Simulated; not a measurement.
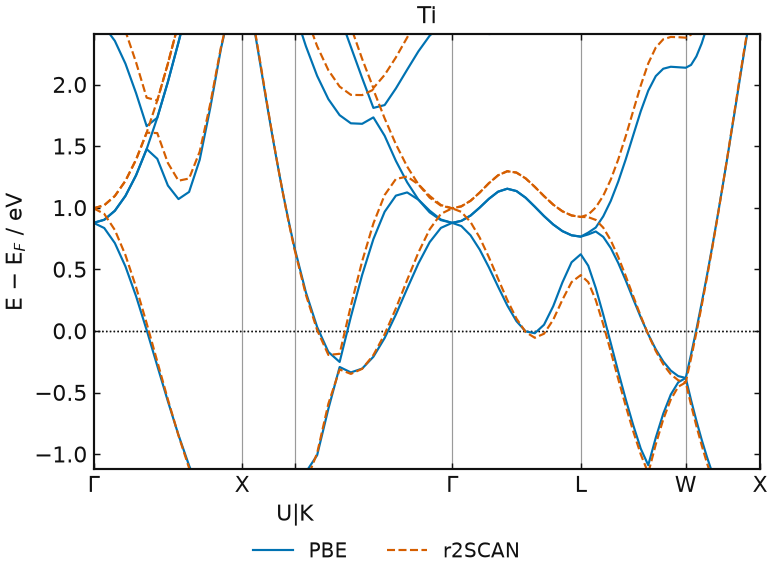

Band structures of Ti, space group Fm-3m, 1 atom in the cell, by two methods on the same cell. Each is counted from its own Fermi level.

### How do the methods compare?

Both give a metal. The 3 bands that come within 1 eV of the Fermi level differ by 0.11 eV on average and by 0.30 eV at most (at X).

Settings. PBE: DFT PBE, scalar-relativistic, plane waves, PAW, no spin polarisation, 24×24×24 k mesh, 420 eV cutoff. r2SCAN: DFT r2SCAN, scalar-relativistic, plane waves, PAW, no spin polarisation, 24×24×24 k mesh, 500 eV cutoff, Gaussian smearing of 0.1 eV.

The structure is an invented one, so it need not be a known or stable phase.

Wall times: PBE single point, 7 s; r2SCAN single point, 17 s. They ran on one thread of Intel Xeon 6975P-C (Granite Rapids). Each time covers all that its run computed. The hosts were shared, and the program was a development build.
